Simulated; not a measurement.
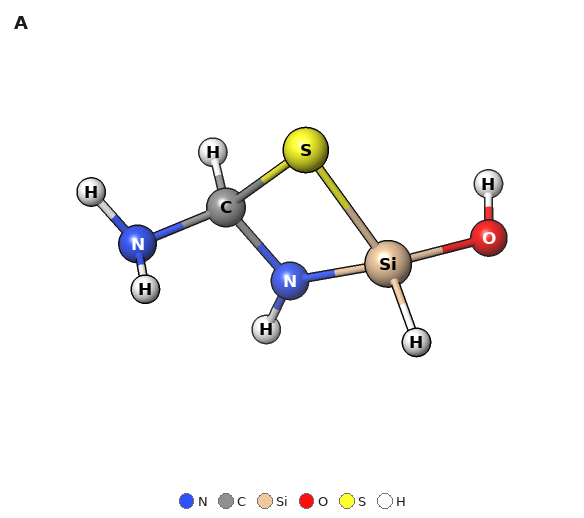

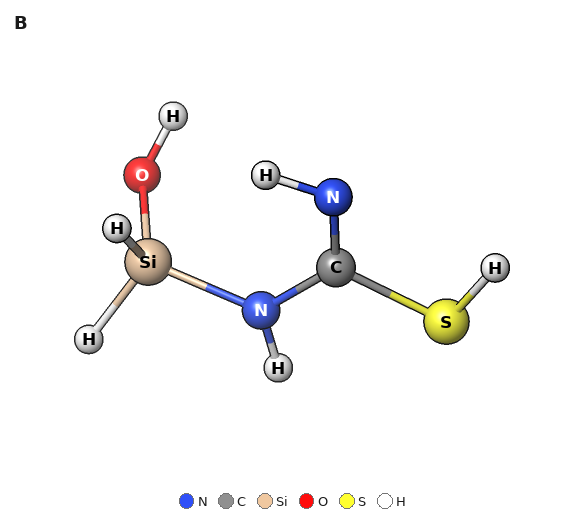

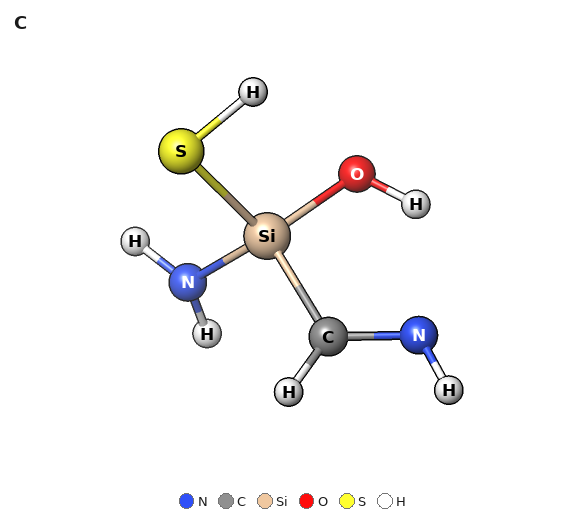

3 stationary structures of one formula. Geometries: PBE0-D4/def2-TZVP. Electronic energies: CCSD(T)/CBS (MP2 limit from def2-TZVPP and def2-QZVPP plus CCSD(T) − MP2), without zero-point energy. No frequency run is at hand to confirm each as a minimum. Each is one conformer, not always the lowest.

### Are they conformers, stereoisomers or constitutional isomers?

They are constitutional isomers of CH6N2OSSi: A `N[C@@H]1N[Si@@H](O)S1`, B `[H]/N=C(/S)N[SiH2]O`, C `[H]/N=C/[Si@](N)(O)S`.

### Rank them by energy, lowest first.

C is lowest; A lies 6.8 kcal/mol above it, B lies 28.1 kcal/mol above it.
